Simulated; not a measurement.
## Single-point calculation of La2RuO4

La2RuO4 (7 atoms in the cell), computed with DFT, PBEsol, plane waves, PAW, no spin polarisation.

The structure is a generated one, with these elements put on the sites of a known structure type; it need not be a known phase. Figures and captions count atoms from 1; the log counts them from 0 in places.

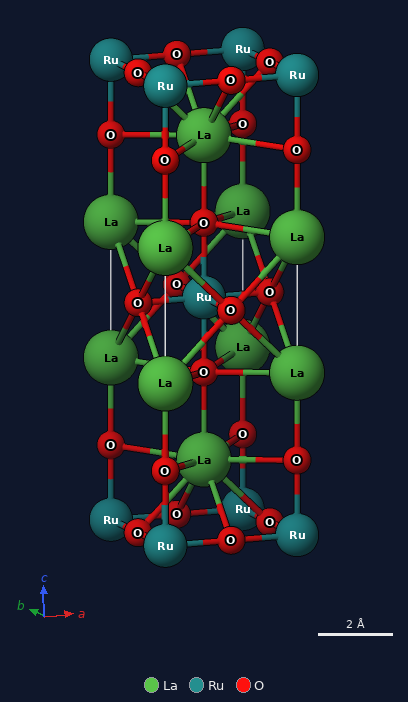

The structure (ball-and-stick view of the cell 2 times as large as that of the calculation, set on its symmetry axes, seen slightly off an axis).

Input:
```yaml
crystal:
  lattice:
    - [0.0, 3.8536, 0.0]
    - [3.8536, 0.0, 0.0]
    - [1.9267995, 1.9267995, -6.34132645]
  atoms:
    - { symbol: La, position: [0.3526, 0.3526, 0.2948] }
    - { symbol: La, position: [0.6474, 0.6474, 0.7052] }
    - { symbol: Ru, position: [0.0, 0.0, 0.0] }
    - { symbol: O, position: [0.5, 0.0, 0.0] }
    - { symbol: O, position: [0.0, 0.5, 0.0] }
    - { symbol: O, position: [0.1625, 0.1625, 0.675] }
    - { symbol: O, position: [0.8375, 0.8375, 0.325] }
  symmetry: { tolerance: 0.0003 }
kpoints:
  mp_grid: { grid: [6, 6, 6], shift: [0, 0, 0] }
magnetization:
  spin_polarized: false
scf:
  occupations: { method: fermi_dirac }
hamiltonian:
  pseudopotentials: { kind: paw }
  xc: pbesol
basis:
  ecutwfc: 500
  ecutrho_ratio: 4
output:
  forces: true
  stress: true
  eigenvalues: true
  write_density: true
  write_potential: true
  elf: true
  volumetric_format: npy
```

Machine: 1 thread of an Arm (aarch64) CPU, shared host.

Run as:
```bash
dft run input.yaml --threads 1 --pin off --max-ram 2560MiB --backend cpu --events-out ev --progress --plain --runs-dir out
```

Output:
```
Warning: crystal.lattice misses the space group found at crystal.symmetry.tolerance 3.0e-4 in a digit that the deck types, which is why this is a warning: making the lattice exact moves one of its numbers by a whole unit of that number's last typed decimal, or more. The operation that it misses by the most changes a squared length by the fraction 2.23e-7. The run uses the lattice that is a stretch of the typed one, with no rotation, onto the one that keeps every operation to a double's rounding (on a very oblique basis the stretch itself rounds by more); the deck's lattice vector that moved farthest moved by 3.85e-7 Å. To run the lattice as typed, set crystal.symmetry.tolerance under 1.57e-7, the least fraction by which an operation that the lattice misses changes a squared length (the same key also sets how far an atom may lie from its image, so lowering it can lose operations that the atoms keep only within it), or set crystal.symmetry.detect: false (a key that needs symmetry detection or time reversal refuses this as the deck is read). crystal.lattice made exact, in Å and degrees: [[-2.994721429588193e-15, 3.853599999999997, -1.5192405056202415e-7], [3.853599999999997, -2.994721429588193e-15, -1.5192405056202402e-7], [1.9267997499999971, 1.9267997499999971, -6.341326601924081]]. Pasted over the deck's crystal.lattice, beside positions in fractional coordinates, it runs the same cell (given as lengths and angles, that cell in the form's own orientation, a rigid turn of the misfit's size from the one run here, for which a checkpoint.post_process_only pass over this run's state can be refused: where this run relaxes nothing, give such a pass this deck's own crystal.lattice, as typed; behind a relaxation, as crystal.lattice, the state's own cell, identity.cell in its checkpoint.json), and a matrix so pasted ends this notice, except on a very skew basis of the lattice, where the rounding of the pasted numbers themselves can read as a misfit: the cell is then moved again, and that move is told again. The lattice as run is in this notice's lattice.as_run_ang field (Run.prep()["deck_notices"] in Python, the deck_notice line of an events file, deck_notices of dft run --dry-run=json, or deck_notices in record.json in the deck's checkpoint.write directory).
Engine: dft, aarch64-unknown-linux-gnu
Pseudopotentials: kind: paw
Pseudopotential: La, paw, valence charge 11, recommended cutoff 420 eV (normal), La.paw
Pseudopotential: Ru, paw, valence charge 16, recommended cutoff 420 eV (normal), Ru.paw
Pseudopotential: O, paw, valence charge 6, recommended cutoff 420 eV (normal), O.paw
Functional definition: PBEsol
  exchange = pbesol_x
  correlation = pbesol_c
Crystal: 7 atoms, lattice volume = 94.170 Å³
Basis set: ecut = 500 eV, 2347 PW (Γ), exchange–correlation on 60×60×108 points (8 copies of the dense FFT grid, shifted against one another)
Bands: 38, of which v1, the nominal top of the filled ones, is band 31 counted from 1 (30 counted from 0)
Symmetry: 16 space group operations
Space group: I4/mmm (ITA 139), of the structure as read, at distance tolerance 1.4e-3 Å
k-points: 30 of 216
Non-local potential: La, projectors of the file, l = 0: 3, l = 1: 2, l = 2: 2, l = 3: 3
Non-local potential: Ru, projectors of the file, l = 0: 3, l = 1: 2, l = 2: 2, l = 3: 1
Non-local potential: O, projectors of the file, l = 0: 2, l = 1: 2, l = 2: 1
PAW form: soft (Blöchl's): semilocal exchange-correlation on the pseudo side does not see the compensation charge
PAW frozen core: La, regenerated for the run's functional, and the local potential with it (the file was generated under x = pbe(κ = 0.804, μ = 0.2195149727645171), c = pbe(β = 0.06672455060314922))
PAW frozen core: Ru, regenerated for the run's functional, and the local potential with it (the file was generated under x = pbe(κ = 0.804, μ = 0.2195149727645171), c = pbe(β = 0.06672455060314922))
PAW frozen core: O, regenerated for the run's functional, and the local potential with it (the file was generated under x = pbe(κ = 0.804, μ = 0.2195149727645171), c = pbe(β = 0.06672455060314922))
PAW one-centre angular grid: La, 590 points (default); XC on 64 Gauss nodes
PAW one-centre angular grid: Ru, 590 points (default); XC on 64 Gauss nodes
PAW one-centre angular grid: O, 110 points (default); XC on 64 Gauss nodes
Initial density: superposition of atomic densities (neutral atoms: chi_scale 0, normalization atom), corrected by the library's trained network
Initial wavefunctions: pseudopotential atomic-orbital guess
Functional: x = pbesol(κ = 0.804, μ = 0.12345679012345678), c = pbesol(β = 0.046)
SCF iter   1: F=—  HF=-20389.042906 eV  |F-HF|=—  |Δ(HF+E_count)|=         —  Δρ=2.16e-2  dr2=4.25e-1  ethr=1.77e-3  ⟨swp⟩=5.6  Hψ=4370  notcnv=0
preconditioner: auto → Kerker (q_TF=auto, 2.545 Å⁻¹)  [metal: Δε(μ)=0.117 eV  Ē_g=11.408 eV  σ=0.100 eV  W_gap=0.26  n_scr=32 (ndim 8)  ℏωp=27.1 eV  f_vac=0.000  D(μ)=2.46/eV (n_scr^D=12)]
SCF iter   2: F=—  HF=-20388.958314 eV  |F-HF|=—  |Δ(HF+E_count)|=   8.46e-2  Δρ=4.23e-3  dr2=1.52e-2  ethr=6.85e-4  ⟨swp⟩=3.9  Hψ=2269  notcnv=0
SCF iter   3: F=—  HF=-20388.956602 eV  |F-HF|=—  |Δ(HF+E_count)|=   1.71e-3  Δρ=2.29e-3  dr2=4.34e-3  ethr=2.45e-5  ⟨swp⟩=1.4  Hψ=1208  notcnv=0  defer=1
SCF iter   4: F=—  HF=-20388.956313 eV  |F-HF|=—  |Δ(HF+E_count)|=   2.89e-4  Δρ=4.81e-4  dr2=2.18e-4  ethr=7.00e-6  ⟨swp⟩=2.6  Hψ=1929  notcnv=0
SCF iter   5: F=—  HF=-20388.956347 eV  |F-HF|=—  |Δ(HF+E_count)|=   3.40e-5  Δρ=1.45e-4  dr2=1.83e-5  ethr=3.52e-7  ⟨swp⟩=2.6  Hψ=1853  notcnv=0
SCF iter   6: F=—  HF=-20388.956359 eV  |F-HF|=—  |Δ(HF+E_count)|=   1.20e-5  Δρ=6.72e-5  dr2=3.82e-6  ethr=2.96e-8  ⟨swp⟩=2.1  Hψ=1854  notcnv=0
SCF iter   7: F=—  HF=-20388.956359 eV  |F-HF|=—  |Δ(HF+E_count)|=   3.96e-7  Δρ=2.29e-5  dr2=7.51e-7  ethr=6.15e-9  ⟨swp⟩=2.0  Hψ=1911  notcnv=0
SCF iter   8: F=-20388.956358 eV  HF=-20388.956359 eV  |F-HF|=5.71e-8  |Δ(HF+E_count)|=   5.86e-8  Δρ=4.81e-6  dr2=7.41e-8  ethr=1.61e-10  ⟨swp⟩=15.4  Hψ=9858  notcnv=0
SCF 1 converged in 8 iterations: F = -20388.956358 eV  dr2 = 7.41e-8
  greatest PAW one-centre occupation: 0.998 electrons in one spin orbital (limit 2), on the Ru atom at site 2 (counted from 0), in its partial waves of l = 0
```

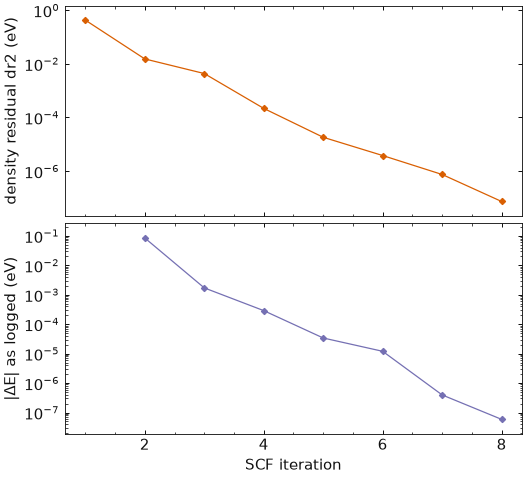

Convergence of the self-consistent field: density residual dr2 and size of the energy change against the SCF iteration. The residual falls at every step.

```
SCF converged after 8 iterations
Free energy (F): -20388.956358 eV
Harris-Foulkes:  -20388.956359 eV  (|F-HF|=5.71e-8)
Internal energy: -20388.877353 eV  (E = F + TS)
E sigma→0 (E₀):  -20388.916856 eV
Entropy (-TS):   -0.079006 eV (-11.287 meV/atom)
Fermi energy:    15.864489 eV
--- Per-component energies (eV) ---
  E_band       = -71.794470
  E_kinetic    = 1601.550283
  E_local      = -4207.770649  (includes V_loc(G=0)·N_el)
  E_nonlocal   = 741.367238
  E_hartree    = 1601.112349
  E_xc         = -758.907980
  E_vxc        = -909.202162  (∫ρ·V_xc dr)
  E_paw        = -14670.586918  (= ΣΔE_a)
  E_vpaw       = -499.977865  (= ΣTr[D̂ρ^β])
  E_aug_tail   = 0.004352  (compensation charges beyond the density's cutoff)
  E_ewald      = -4696.379496
  E_core_change = 0.733467  (= ΣΔE_core)
  E_smearing   = -0.079006  (= −TS)
  E_closure    = 0.000000  (closes the sum)
  Σ components = -20388.956358   (vs F -20388.956358, Δ=0.00e0)
--- Forces (eV/Å), atoms counted from 1 ---
  atom   1  La     0.00000005     0.00000005     1.32521401
  atom   2  La    -0.00000005    -0.00000005    -1.32521401
  atom   3  Ru     0.00000000     0.00000000     0.00000000
  atom   4  O     -0.00000000     0.00000000     0.00000000
  atom   5  O      0.00000000    -0.00000000     0.00000000
  atom   6  O      0.00000004     0.00000004     0.91443609
  atom   7  O     -0.00000004    -0.00000004    -0.91443609
  max |Σ_I F_I| component: 3.33e-16 eV/Å
--- Stress (GPa, compression-positive) ---
        6.499198      -0.000000      -0.000001
       -0.000000       6.499198      -0.000001
       -0.000001      -0.000001      -8.821012
  P = ⅓ Tr σ = 1.3925 GPa (13.925 kbar)
--- Band table (eV; the first three rows and the last of 30) ---
  k-point 0: bands = ["-57.7599", "-27.9445", "-27.9445", "-27.7999", "-17.4648", "-17.2419", "-5.3954", "-4.2987", "-4.1372", "-3.9052", "-1.0331", "-1.0331", "-0.7918", "-0.7918", "-0.5450", "-0.4786", "9.1503", "9.3906", "9.4557", "9.4557", "10.1547", "10.5471", "10.5471", "10.9081", "10.9081", "11.7726", "11.7727", "11.7727", "12.7886", "13.5704", "13.5704", "15.2329", "16.0935", "16.4338", "16.5779", "16.6215", "17.2572", "17.4413"]
  k-point 1: bands = ["-57.7599", "-27.9445", "-27.9445", "-27.7999", "-17.4540", "-17.2533", "-5.4039", "-4.2987", "-4.1721", "-3.8272", "-1.0559", "-1.0559", "-0.7663", "-0.7663", "-0.7623", "-0.3063", "9.0222", "9.4513", "9.4513", "9.6744", "10.1735", "10.5231", "10.5231", "10.8387", "10.8387", "11.5362", "11.8018", "11.8018", "12.7894", "13.7052", "13.7052", "14.9785", "16.1527", "16.5946", "16.7097", "16.8551", "17.1533", "17.4363"]
  k-point 2: bands = ["-57.7599", "-27.9445", "-27.9445", "-27.7999", "-17.4275", "-17.2809", "-5.4294", "-4.2988", "-4.1166", "-3.8013", "-1.0922", "-1.0922", "-0.9211", "-0.7244", "-0.7244", "-0.2252", "8.9892", "9.4455", "9.4455", "10.0264", "10.2123", "10.4469", "10.4469", "10.7419", "10.7419", "11.1307", "11.8643", "11.8643", "12.7911", "13.9581", "13.9581", "14.6274", "16.1843", "16.7229", "16.8427", "17.0487", "17.2681", "17.4276"]
  k-point 29: bands = ["-57.7594", "-27.9757", "-27.9757", "-27.7954", "-17.2490", "-17.2085", "-4.1886", "-4.1599", "-4.1402", "-3.9919", "-1.7197", "-1.5226", "-1.1201", "-0.9591", "-0.7623", "-0.6006", "6.8218", "6.8932", "7.7803", "8.9581", "8.9961", "9.2000", "10.7173", "10.9747", "10.9929", "11.3150", "11.5297", "12.1671", "15.8205", "15.8413", "16.2458", "16.3739", "16.8169", "17.3765", "17.4179", "17.5044", "17.5294", "17.5686"]
```

File v_z.tsv:
```
# z_ang	v_es[eV]	v_tot[eV]
# format = dft-planar-average/11
# xc	pbesol
# density_cutoff_ev	2000
# datasets	La=:simpson_from_first_knot:soft:shift=-1232590	Ru=:simpson_from_first_knot:soft:shift=-789949	O=:simpson_from_first_knot:soft:shift=-234619
# lattice	-0.000000000	3.853600000	-0.000000152
# lattice	3.853600000	-0.000000000	-0.000000152
# lattice	1.926799750	1.926799750	-6.341326602
# sites	7
# site	57	1.926799926	1.926799926	-1.869423189
# site	57	3.853599824	3.853599824	-4.471903716
# site	44	0.000000000	0.000000000	-0.000000000
# site	8	-0.000000000	1.926800000	-0.000000076
# site	8	1.926800000	-0.000000000	-0.000000076
# site	8	1.926799831	1.926799831	-4.280395506
# site	8	3.853599919	3.853599919	-2.060931400
0.000000	-4.774444e0	-2.008995e1
0.127815	-4.021745e0	-1.923557e1
0.255629	-1.943878e0	-1.682259e1
0.383444	1.017428e0	-1.329470e1
0.511259	4.397329e0	-9.144368e0
0.639074	7.799178e0	-4.845547e0
0.766888	1.036926e1	-1.403914e0
0.894703	1.145791e1	4.067182e-1
1.022518	1.144244e1	7.915448e-1
1.150333	1.062539e1	4.029800e-3
1.278147	9.309165e0	-1.461621e0
1.405962	7.870991e0	-3.174227e0
1.533777	6.338526e0	-5.137362e0
1.661591	4.770347e0	-7.173339e0
1.789406	3.507990e0	-8.879386e0
1.917221	2.611658e0	-1.014752e1
2.045036	1.983548e0	-1.102417e1
2.172850	1.662424e0	-1.145572e1
2.300665	1.811252e0	-1.122929e1
2.428480	2.597766e0	-1.018618e1
2.556295	4.062978e0	-8.253592e0
2.684109	6.086727e0	-5.578045e0
2.811924	8.449699e0	-2.423068e0
2.939739	1.075563e1	7.546115e-1
3.067553	1.241946e1	3.223299e0
3.195368	1.335252e1	4.841615e0
3.323183	1.387603e1	5.645516e0
3.450998	1.404056e1	5.779637e0
3.578812	1.387603e1	5.645516e0
3.706627	1.335252e1	4.841615e0
3.834442	1.241946e1	3.223299e0
3.962256	1.075563e1	7.546115e-1
4.090071	8.449699e0	-2.423068e0
4.217886	6.086727e0	-5.578045e0
4.345701	4.062978e0	-8.253592e0
4.473515	2.597766e0	-1.018618e1
4.601330	1.811252e0	-1.122929e1
4.729145	1.662424e0	-1.145572e1
4.856960	1.983548e0	-1.102417e1
4.984774	2.611658e0	-1.014752e1
5.112589	3.507990e0	-8.879386e0
5.240404	4.770347e0	-7.173339e0
5.368218	6.338526e0	-5.137362e0
5.496033	7.870991e0	-3.174227e0
5.623848	9.309165e0	-1.461621e0
5.751663	1.062539e1	4.029800e-3
5.879477	1.144244e1	7.915448e-1
6.007292	1.145791e1	4.067182e-1
6.135107	1.036926e1	-1.403914e0
6.262922	7.799178e0	-4.845547e0
6.390736	4.397329e0	-9.144368e0
6.518551	1.017428e0	-1.329470e1
6.646366	-1.943878e0	-1.682259e1
6.774180	-4.021745e0	-1.923557e1
```

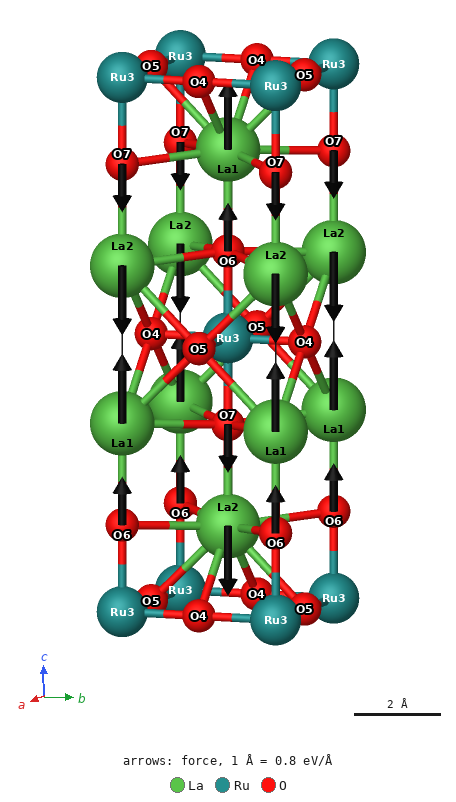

Forces on the atoms as black arrows (ball-and-stick view of the cell 2 times as large as that of the calculation, set on its symmetry axes, seen slightly off an axis; atoms are numbered from 1 in the order of the input). The largest act on La1, La2 (1.33 eV/Å); O6, O7 (0.91 eV/Å). The geometry is not a stationary point of this energy.

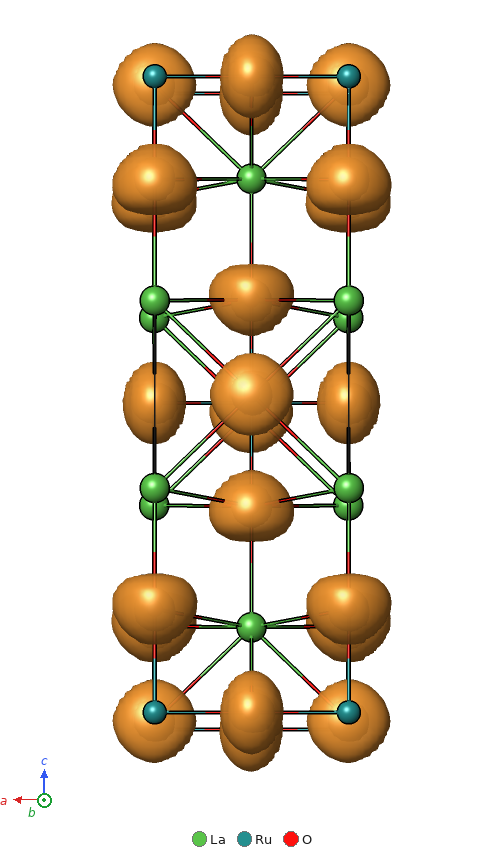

Isosurface of the ELF at 0.75 (orange), seen at an oblique angle. Core shells and regions of very low density are left out. Sticks mark near contacts. The outline is the cell set on symmetry axes. Along the contacts the grid gives the following. Ru–O (1.93 Å): the ELF is about 0.15 at the midpoint (no shared pair; the contact is polar). La–O (2.41 Å): the ELF is about 0.25 at the midpoint (a polar contact without a shared pair, in a metal). Core electrons are frozen (PAW), so the fields are smoothed inside the atomic spheres.

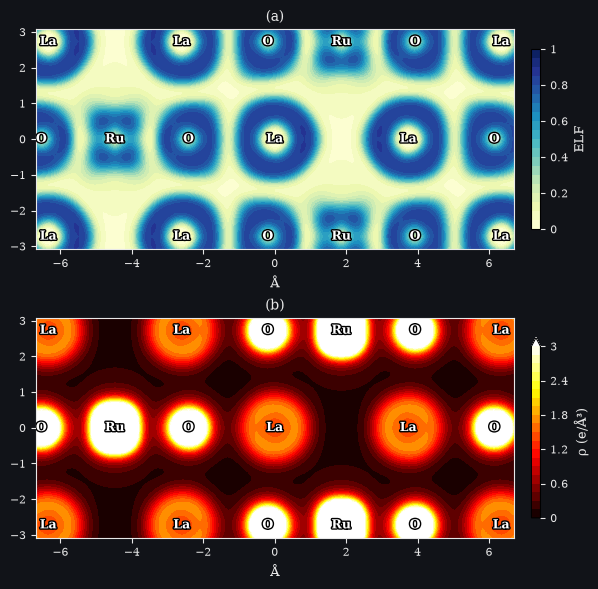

(a) ELF; (b) valence charge density (pseudo) on the (110) plane of the conventional cell. Atoms in the plane: La, Ru and O. La–O (2.41 Å): ρ at the midpoint is about 0.45 e/Å³, with its minimum of 0.4 e/Å³ about 1.3 Å from La; the ELF is about 0.25 at the midpoint; no shared pair; the contact is polar. Ru–O (2.06 Å): ρ is about 0.65 e/Å³ halfway; the ELF is about 0.15 at the midpoint (no shared pair; the contact is polar). La–O (2.73 Å): ρ at the midpoint is about 0.23 e/Å³; the ELF is about 0.10 at the midpoint (no shared pair; the contact is polar). Away from the nuclei the density in this plane falls to 0.07 e/Å³ at its lowest. The strong features right at La and Ru lie inside the PAW spheres (semicore, d or f shells) and say nothing about bonding.

Key numbers:

```json
{"quantity": "outcome", "value": "converged"}
{"quantity": "space group (tolerance 0.01 Å)", "value": "I4/mmm (139)"}
{"quantity": "electrons treated", "value": "62"}
{"quantity": "free energy", "value": "−20388.9564 eV"}
{"quantity": "Fermi energy", "value": "15.864 eV"}
{"quantity": "pressure", "value": "1.39 GPa"}
{"quantity": "largest force (length of the vector)", "value": "1.325 eV/Å"}
{"quantity": "wall time", "value": "11 s"}
{"quantity": "peak memory", "value": "0.43 GiB"}
```

Notes:

Settings chosen away from the usual ones: basis.ecutrho_ratio set to 4; kpoints.mp_grid.grid set to [6, 6, 6] (from [5, 5, 5]); hamiltonian.xc set to pbesol (from r2scan). Warnings of the run: the structure was made exactly symmetric.
